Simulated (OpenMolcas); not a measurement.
Run report: Ti³⁺ complex, multiconfigurational calculation

Ti³⁺ with 6 ligands (NH3; octahedron, 2.09 Å), with no charges around it. Computed at this level: state-averaged CASSCF, active space 1 electron in the shell 3d, basis ANO-RCC-VTZP on the metal and ANO-RCC-VDZP on the ligands, DKH2 scalar Hamiltonian, spin-orbit coupling by RASSI with atomic mean-field integrals (OpenMolcas).

The input:
```
&GATEWAY
Coord
25

Ti 0.0 0.0 0.0
N 2.090000 0.000000 0.000000
H 2.472099 0.945728 0.000000
H 2.472099 -0.472864 0.819024
H 2.472099 -0.472864 -0.819024
N 0.000000 2.090000 0.000000
H 0.000000 2.472099 0.945728
H 0.819024 2.472099 -0.472864
H -0.819024 2.472099 -0.472864
N -2.090000 0.000000 0.000000
H -2.472099 -0.945728 0.000000
H -2.472099 0.472864 -0.819024
H -2.472099 0.472864 0.819024
N 0.000000 -2.090000 0.000000
H 0.000000 -2.472099 -0.945728
H -0.819024 -2.472099 0.472864
H 0.819024 -2.472099 0.472864
N 0.000000 0.000000 2.090000
H 0.945728 0.000000 2.472099
H -0.472864 0.819024 2.472099
H -0.472864 -0.819024 2.472099
N 0.000000 0.000000 -2.090000
H -0.945728 0.000000 -2.472099
H 0.472864 -0.819024 -2.472099
H 0.472864 0.819024 -2.472099
Basis=Ti.ANO-RCC-VTZP,H.ANO-RCC-VDZP,N.ANO-RCC-VDZP
Group=XYZ
NoMove
AngMom=0.0 0.0 0.0
AMFI
RICD
&SEWARD
&RASSCF
FileOrb=start.orb
Symmetry=1
Spin=2
nActEl=1 0 0
Inactive=18 21
Ras2=5 0
CIRoot=5 5 1
SDav=5
CIMx=300
Iter=150 100
PrWF=0.3
OrbListing=Nothing
MaxOrb=0
LevShft=1.0
>>> COPY $Project.JobIph JOB001
&RASSI
NrOfJobIphs=1 5
1 2 3 4 5
IphNames
JOB001
EJob
SpinOrbit
DIPRint=1.0
SOCoupling=1000.0
Subsets=2
Property=9
'ANGMOM' 1 'ANGMOM' 2 'ANGMOM' 3 'MLTPL  1' 1 'MLTPL  1' 2 'MLTPL  1' 3
'AMFI' 1 'AMFI' 2 'AMFI' 3
SOProperty=3
'ANGMOM' 1 'ANGMOM' 2 'ANGMOM' 3
```

The file start.orb holds starting orbitals from an earlier step. A driver script formed the levels outside the program, from RASSI's spin-orbit matrix and the active-space energies, averaged over the components of each term or state.

Hardware: 1 thread of Arm Neoverse V2, 24 GiB of memory available, shared host.

Run as:
```bash
OMP_NUM_THREADS=1 MOLCAS_MEM=2457 MOLCAS_PROJECT=a pymolcas a.inp > a.log  # once for each step of the input, in one work folder
```

Output (extracts):
```
--- SEWARD ---
Basis set label: TI.ANO-RCC...6S5P3D2F1G.

      Electronic valence basis set:
      ------------------
      Associated Effective Charge  22.000000 au
      Associated Actual Charge     22.000000 au
      Nuclear Model: Point charge

      Shell  nPrim  nBasis  Cartesian Spherical Contaminant
         s      21       6        X
         p      15       5        X
         d      10       3                 X
         f       6       2                 X
         g       4       1                 X
                  Relativistic Douglas-Kroll-Hess integrals:
                    - DKH order of Hamiltonian: 2
                    - DKH order of Properties : 0
                  Atomic mean-field integrals
--- RASSCF ---
Wave function specifications:
      -----------------------------

      Number of closed shell electrons          78
      Number of electrons in active shells       1
      Max number of holes in RAS1 space          0
      Max nr of electrons in RAS3 space          0
      Number of inactive orbitals               39
      Number of active orbitals                  5
      Number of secondary orbitals             189
      Spin quantum number                      0.5
      State symmetry                             1
Orbital specifications:
      -----------------------

      Symmetry species                           1   2
                                                ag  au
      Frozen orbitals                            0   0
      Inactive orbitals                         18  21
      Active orbitals                            5   0
      RAS1 orbitals                              0   0
      RAS2 orbitals                              5   0
      RAS3 orbitals                              0   0
      Secondary orbitals                        94  95
      Deleted orbitals                           0   0
      Number of basis functions                117 116
      Number of CSFs                             5
      Number of root(s) required                 5
      Iter CI   SX   CI       RASSCF       Energy    max ROT     max BLB   max BLB  Level Ln srch  Step   QN
          iter iter root      energy       change     param      element    value   shift minimum  type update
 Nr of preliminary CI iterations:   1
      Total energies have been shifted. Add                -1000.00 au
        1   1   16    0  -189.14773529    0.00E+00   1.07E-01*  17  21 1  2.60E-01*  0.66   0.00    SX    NO
        2   1   14    0  -189.36558497   -2.18E-01* -5.47E-02   17  21 1  1.52E-01*  0.81   0.00    SX    NO
        3   1   14    0  -189.40417389   -3.86E-02* -3.13E-02   17  21 1  9.02E-02*  0.84   0.00    SX    NO
        4   1   13    0  -189.41630580   -1.21E-02*  1.87E-02   18  23 1  5.47E-02*  0.85   0.00    SX    NO
        5   1   13    0  -189.42073228   -4.43E-03*  2.55E-02   18  23 1  3.38E-02*  0.86   2.50    LS   YES
        6   1   12    0  -189.42336352   -2.63E-03* -5.63E-03   18  23 1  4.37E-03*  0.86   1.16    QN   YES
        7   1   11    0  -189.42353091   -1.67E-04* -3.11E-03   13  55 1  1.61E-03*  0.86   1.35    QN   YES
        8   1   10    0  -189.42355856   -2.77E-05* -7.72E-04   11  19 1  6.75E-04*  0.86   1.22    QN   YES
        9   1    9    0  -189.42356154   -2.98E-06*  1.77E-04   13  30 1 -3.58E-04*  0.86   1.34    QN   YES
       10   1    8    0  -189.42356209   -5.52E-07* -5.71E-05   13  30 1 -1.10E-04*  0.86   1.28    QN   YES
       11   1    7    0  -189.42356218   -8.11E-08* -3.96E-05   13  68 1  4.30E-05   0.86   1.30    QN   YES
       12   1    7    0  -189.42356219   -1.23E-08* -1.32E-05   13  68 1  1.35E-05   0.86   1.25    QN   YES
       13   1    5    0  -189.42356219   -1.51E-09  -2.01E-06   13  55 1  4.95E-06   0.86   1.27    QN   YES
      Convergence after 13 iterations
       14   1    5    0  -189.42356219   -1.93E-10  -2.01E-06   13  24 1 -1.65E-06   0.86   1.27    QN   YES
      Natural orbitals and occupation numbers for root  1
      sym 1:   0.000000   1.000000  -0.000000   0.000000   0.000000
      Natural orbitals and occupation numbers for root  2
      sym 1:   1.000000  -0.000000   0.000000   0.000000  -0.000000
      Natural orbitals and occupation numbers for root  3
      sym 1:  -0.000000   0.000000   0.000000   1.000000   0.000000
::    RASSCF root number  1 Total energy:  -1189.46763111
::    RASSCF root number  2 Total energy:  -1189.46655563
::    RASSCF root number  3 Total energy:  -1189.46655563
::    RASSCF root number  4 Total energy:  -1189.35853428
::    RASSCF root number  5 Total energy:  -1189.35853428
--- RASSI ---
SPIN-FREE ENERGIES:
  (Shifted by EMIN (a.u.) =      -1189.4676311103)

 SF State       Relative EMIN(au)   Rel lowest level(eV)    D:o, cm**(-1)

     1             0.0000000000        0.0000000000              0.0000
     2             0.0010754758        0.0292651866            236.0396
     3             0.0010754758        0.0292651866            236.0396
     4             0.1090968261        2.9686758742          23943.9857
     5             0.1090968261        2.9686758742          23943.9857
     Dipole printing threshold changed to   1.00000000E+00
Eigenvalues of complex Hamiltonian:
   -----------------------------------
  (Shifted by EMIN (a.u.) =      -1189.4676311103)

 SO State       Relative EMIN(au)   Rel lowest level(eV)    D:o, cm**(-1)

     1            -0.0001189475        0.0000000000              0.0000
     2            -0.0001189475        0.0000000000              0.0000
     3             0.0007801222        0.0244649316            197.3230
     4             0.0007801222        0.0244649316            197.3230
     5             0.0014792511        0.0434891973            350.7640
     6             0.0014792511        0.0434891973            350.7640
     7             0.1091014234        2.9720376963          23971.1006
     8             0.1091014234        2.9720376963          23971.1006
     9             0.1091027547        2.9720739240          23971.3928
    10             0.1091027547        2.9720739240          23971.3928
Weights of the five most important spin-orbit-free states for each spin-orbit state.

 SO State  Total energy (au)           Spin-free states, spin, and weights
 -------------------------------------------------------------------------------------------------------
    1        -0.000119       1 0.5  0.9277    3 0.5  0.0361    2 0.5  0.0361    4 0.5  0.0000    5 0.5  0.0000
    2        -0.000119       1 0.5  0.9277    3 0.5  0.0361    2 0.5  0.0361    4 0.5  0.0000    5 0.5  0.0000
    3         0.000780       3 0.5  0.5000    2 0.5  0.5000    5 0.5  0.0000    4 0.5  0.0000    1 0.5  0.0000
    4         0.000780       2 0.5  0.5000    3 0.5  0.5000    5 0.5  0.0000    4 0.5  0.0000    1 0.5  0.0000
    5         0.001479       2 0.5  0.4639    3 0.5  0.4639    1 0.5  0.0723    4 0.5  0.0000    5 0.5  0.0000
    6         0.001479       3 0.5  0.4639    2 0.5  0.4639    1 0.5  0.0723    4 0.5  0.0000    5 0.5  0.0000
    7         0.109101       4 0.5  0.5000    5 0.5  0.5000    2 0.5  0.0000    3 0.5  0.0000    1 0.5  0.0000
    8         0.109101       4 0.5  0.5000    5 0.5  0.5000    2 0.5  0.0000    3 0.5  0.0000    1 0.5  0.0000
    9         0.109103       5 0.5  0.5000    4 0.5  0.5000    1 0.5  0.0000    3 0.5  0.0000    2 0.5  0.0000
   10         0.109103       5 0.5  0.5000    4 0.5  0.5000    1 0.5  0.0000    3 0.5  0.0000    2 0.5  0.0000
 -------------------------------------------------------------------------------------------------------
```

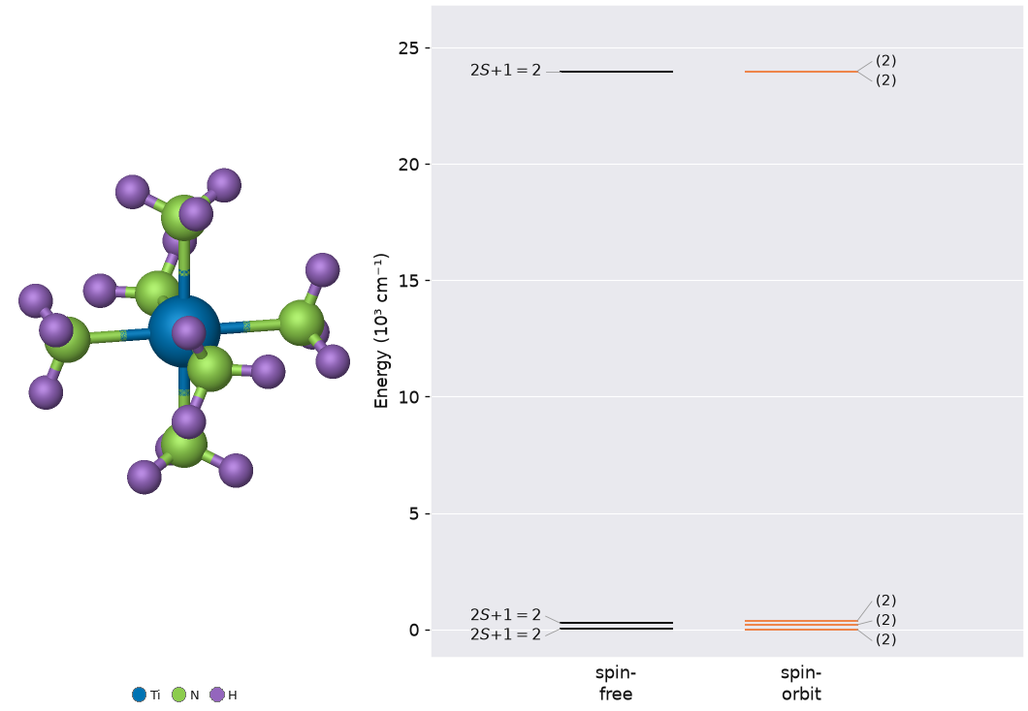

Fig. 1: Ti³⁺ (3d) with 6 ligands, NH₃, at 2.09 Å (arrangement: octahedron, Ci), and its levels. Labels give the representation in O, Td, D4 or D3 as the site allows (double group for half-integer spin) where it could be assigned and, in brackets, the degeneracy; spin-free states, where drawn, share the zero of the spin-orbit levels. The ground level is a Kramers doublet, 100 % from states of spin multiplicity 2. Its principal g values are 1.13, 1.13 and 1.58. The next level lies at 197 cm⁻¹. The active orbitals hold 84 to 95 % metal character (Löwdin), and the Mulliken charge of the metal is +2.15.

Results in brief:

| quantity | value |
| --- | --- |
| outcome | converged |
| energy of the lowest spin-free term | −1189.46763 hartree |
| energy of the lowest spin-orbit level | −1189.46775 hartree |
| largest spread among components of a term | 0.0 cm⁻¹ |
| wall time | 26 s |
| peak memory | 0.2 GiB |

Remarks:

To bear in mind: distances are set from ionic radii, not optimised.
